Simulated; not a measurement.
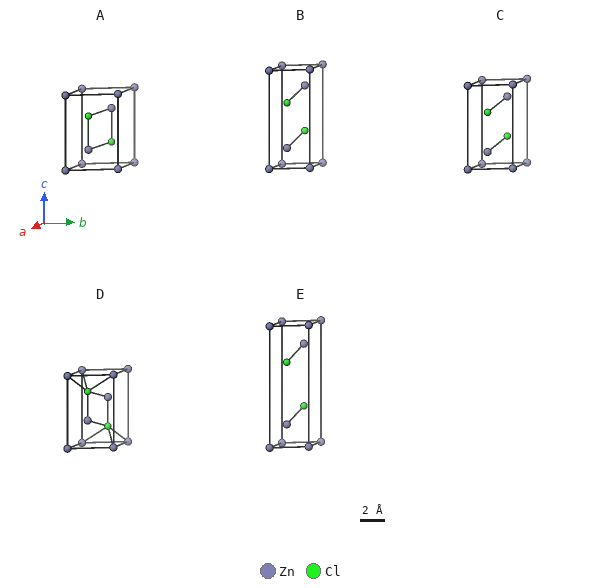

5 geometries from one relaxation of solid Zn3Cl2 (built on the A-type sesquioxide_164 type) (coarse preliminary run), in shuffled order. Style: ball-and-stick. Shown: the cell of the calculation, slightly off an axis.

Case: anti-A-type sesquioxide type (P-3m1, No. 164).

These are results of DFT PBE, scalar-relativistic, plane waves, PAW, not measurements. Settings: plane-wave cutoff 420 eV; k-point mesh 6 × 6 × 4; occupations gaussian; smearing width 0.1 eV; no spin polarisation; cell and atoms relaxed; force threshold 0.04 eV/Å; at most 70 steps.

### Put them in the order of the run, from the start to the converged end.

D, A, C, B, E. They are steps 0, 5, 10, 18, 30, at +853 meV per atom, +457 meV per atom, +218 meV per atom, +63.2 meV per atom relative to the last. The largest moves relative to the cell, 1.90 Å, are those of Zn atoms. By element the largest moves are Zn 1.90 Å, Cl 0.71 Å. The volume changes by +20.1 %, with a = b 4.086 → 3.463 Å (−15.2 %), c 6.357 → 10.626 Å (+67.1 %). Near-neighbour distances that change, for instance: Cl–Zn 2.543 → 5.438 Å, Cl–Zn 2.827 → 3.874 Å, Cl–Zn 2.461 → 2.469 Å. Bonds break: Cl–Zn (2.54 → 5.44 Å). Bond angles that change, for instance: Cl–Zn–Cl 112.3° → 89.1°, Zn–Cl–Zn 112.3° → 89.1°. The space group stays P-3m1 (No. 164). The energy falls by 853 meV per atom in 25 accepted moves (30 points after the start). Largest force component: 0.98 eV/Å at the start, 0.0066 eV/Å at the end. Pressure: 14.58 GPa at the start and 0.03 GPa at the end. The line search rejected the trial steps at points 14, 23 of the run. The SCF was repeated 3 times at an unchanged geometry on a basis and grid sized afresh for the cell, which shifted the energy by 46.9 meV per atom at most. The run took 2.8 min on 1 thread of Arm Neoverse V2 (shared host), peak memory 0.38 GiB.
